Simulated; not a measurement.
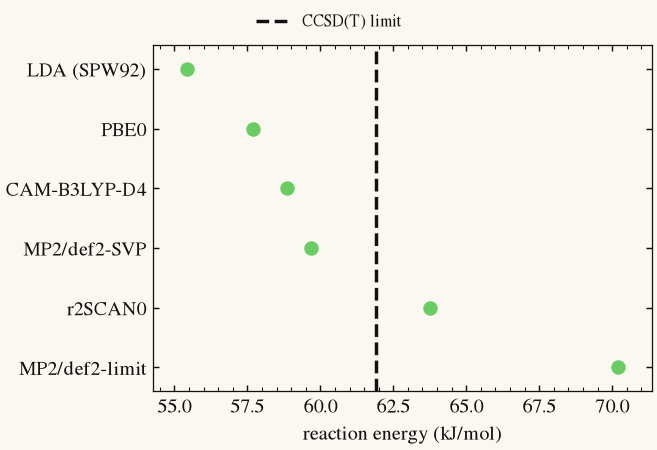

Electronic reaction energy of GeSiH₄OClF (F[SiH2][O][GeH2][Cl]) + H₂ ([H][H]) → GeSiH₅OF (F[SiH2][O][GeH3]) + HCl (Cl) (SMILES in brackets) at several levels (functionals in def2-TZVPP unless a basis is named), isolated molecules at PBE0-D4 triple-zeta geometries, minima by their frequencies, no zero-point or thermal terms. The line is frozen-core CCSD(T) at the basis limit (MP2 extrapolated from triple and quadruple zeta, plus CCSD(T) less MP2 in a smaller set). No dispersion term is added to PBE0 and r2SCAN0. The distance of MP2/def2-SVP to the limit includes basis error.

Which level comes closest to the line (CCSD(T) limit), and which misses most?

Answer. Closest r2SCAN0 (63.8 kJ/mol), against 61.9 kJ/mol; farthest MP2/def2-limit (70.2 kJ/mol).

Give the values.

Answer.
| level | kJ/mol | less CCSD(T) limit |
| --- | --- | --- |
| LDA (SPW92) | 55.4 | −6.5 |
| PBE0 | 57.7 | −4.2 |
| CAM-B3LYP-D4 | 58.9 | −3.0 |
| MP2/def2-SVP | 59.7 | −2.2 |
| r2SCAN0 | 63.8 | 1.9 |
| MP2/def2-limit | 70.2 | 8.3 |
| CCSD(T) limit | 61.9 | 0.0 |

Caveats: no scalar relativity up to krypton; outer-core shells are correlated without core-valence functions, which makes the correlated values less sure; one conformer of each flexible molecule.
